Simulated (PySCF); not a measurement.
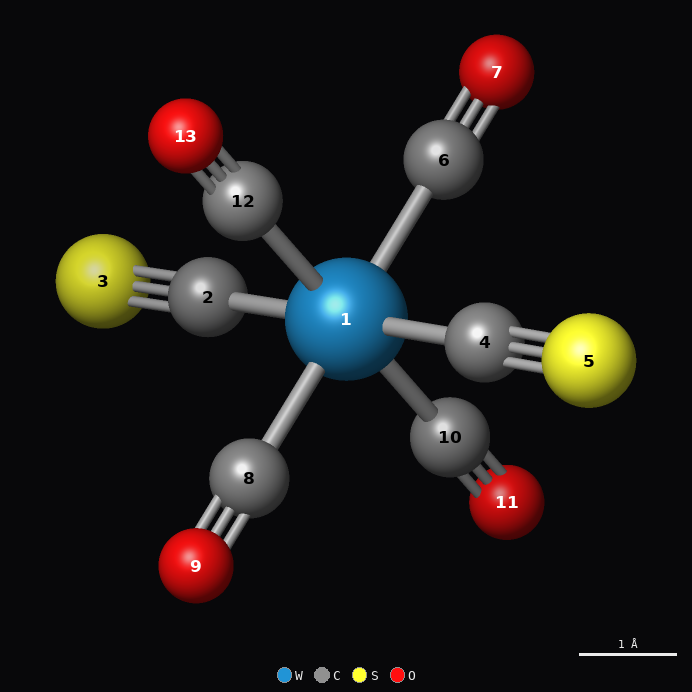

The view is orthographic, and the bar gives the scale. The species is neutral and a spin singlet. The geometry was computed by an optimisation with PBE0-D3(BJ)/def2-SVP. No frequency run is at hand to confirm it as a minimum.

Reconstruct the coordinates (Å) as seen: x to the right, y up, z towards the viewer, origin at the mean of the atomic positions.

```xyz
13
C6O4S2W
W    0.00   0.00   0.00
C   -1.44   0.23  -1.44
S   -2.53   0.40  -2.52
C    1.44  -0.24   1.44
S    2.53  -0.43   2.53
C    1.01   1.66  -0.74
O    1.57   2.57  -1.15
C   -1.01  -1.65   0.74
O   -1.56  -2.56   1.15
C    1.08  -1.23  -1.28
O    1.67  -1.90  -1.98
C   -1.08   1.23   1.28
O   -1.67   1.91   1.98
```

The PBE0-D3(BJ)/def2-SVP geometry optimisation behind this (13 atoms in its input) took 4 min of wall time on one thread of Arm Neoverse V2, with a peak memory of 1.2 GiB. The host was shared with other jobs, which can slow a run.
